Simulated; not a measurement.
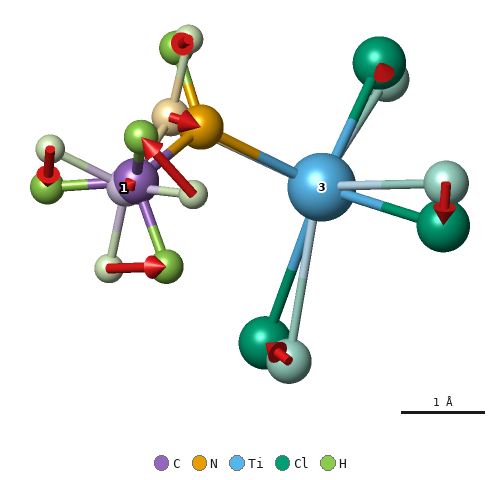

This is a relaxation of CH4Cl3NTi (coarse preliminary run). The starting structure is drawn faded, the final one solid; red arrows show the displacements, at their true length. The two geometries are superimposed by the best rigid fit.

Style: ball-and-stick. Shown from a free direction.

The start comes from a force field.

These are results of an electronic-structure code, RKS PBE-D4/def2-SVP, not measurements.

Input
```yaml
crystal:
  periodic: [false, false, false]
  atoms:
    - {symbol: C, position_ang: [0.530400, -1.266700, 0.673900]}
    - {symbol: N, position_ang: [0.345400, 0.195100, 0.944700]}
    - {symbol: Ti, position_ang: [-0.685800, 1.036700, -0.653000]}
    - {symbol: Cl, position_ang: [-2.634100, -0.025800, -0.932900]}
    - {symbol: Cl, position_ang: [0.626900, 0.804500, -2.599100]}
    - {symbol: Cl, position_ang: [-1.016300, 3.317300, -0.211300]}
    - {symbol: H, position_ang: [-0.498000, -1.684300, 0.637300]}
    - {symbol: H, position_ang: [1.016400, -1.350100, -0.327300]}
    - {symbol: H, position_ang: [1.087300, -1.692700, 1.500100]}
    - {symbol: H, position_ang: [1.310900, 0.614800, 0.970500]}
basis:
  gaussian: {orbitals: def2-SVP}
hamiltonian: {xc: pbe, dispersion: d4}
relax: {f_tol: 0.03, max_steps: 200}
```

Launched with:
```bash
dft run in.yaml --threads 4 --pin off --events-out ev --progress --plain --max-ram 11315MiB
```

Atoms of which element are displaced furthest, and by how much?

Answer. Hydrogen: up to 0.99 Å, against 0.56 Å for chlorine.

What happened in the run?

Answer. The largest moves after the best rigid fit, 0.99 Å, are those of H7 and H8. By element the largest moves are H 0.99 Å, Cl 0.56 Å, N 0.42 Å, C 0.16 Å, Ti 0.05 Å. Among the contacts that change: Ti3–H8 2.950 → 3.644 Å, N2–Ti3 2.079 → 1.841 Å, Ti3–Cl5 2.359 → 2.206 Å, Ti3–Cl6 2.346 → 2.195 Å. Bond angles that change, for instance: C1–N2–Ti3 108.5° → 125.5°, Ti3–N2–H10 108.2° → 119.6°, C1–N2–H10 106.3° → 114.9°. After 15 accepted moves (17 points after the start) the energy has fallen by 109.5 kJ/mol. The largest force component goes from 2.7 to 0.027 eV/Å. The line search rejected the trial steps at points 3, 9 of the run, counted from 0. The run took 44 s on 4 threads of Arm Neoverse V2, on a shared host.
